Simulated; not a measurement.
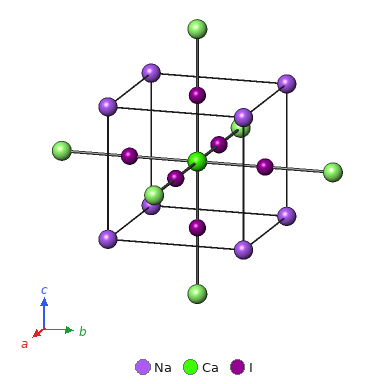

Shown here is a ball-and-stick view of the crystal, taken slightly off an axis. The outline marks the conventional unit cell. The bonded neighbours beyond the faces are included, in fainter colours.

NaCaI₃, space group P4/mmm (No. 123), a = 6.310 Å, b = 6.310 Å, c = 6.064 Å, α = 90.00°, β = 90.00°, γ = 90.00°. Starting structure: a structure type filled with these elements by a generator (whether the compound takes this form wasn't checked). The cell was then strained or its atoms displaced on purpose. An electronic-structure calculation with the program was run on it.

This one geometry was computed with an electronic-structure code (DFT, plane waves, PAW) at three levels of theory: r2SCAN, HSE06 and PBE. It was relaxed with r2SCAN and then strained.

**How does the band gap change with the level of theory?**

PBE: a gap of 2.39 eV, indirect; r2SCAN: a gap of 3.08 eV, indirect; HSE06: a gap of 3.33 eV, indirect.

**Collect the results in a table.**

| level | cutoff (eV) | k-mesh of the run's cell | gap (eV) | pressure (GPa) |
| --- | --- | --- | --- | --- |
| r2SCAN | 500 | 4×4×4 | 3.08 | -0.7 |
| HSE06 | 420 | 2×2×2 | 3.33 | -0.5 |
| PBE | 420 | 4×4×4 | 2.39 | -0.5 |

Gaps are taken on the k-mesh, the band path or extra points of each run.

Wall times with 5 atoms in the input: PBE single point, 7.2 s; r2SCAN single point, 15 s; HSE06 single point, 63 s. They ran on 2 threads of Intel Xeon Platinum 8375C (Ice Lake). The times give a sense of scale, and aren't a controlled comparison. The hosts were shared, so the times are rough. The program was a development build.
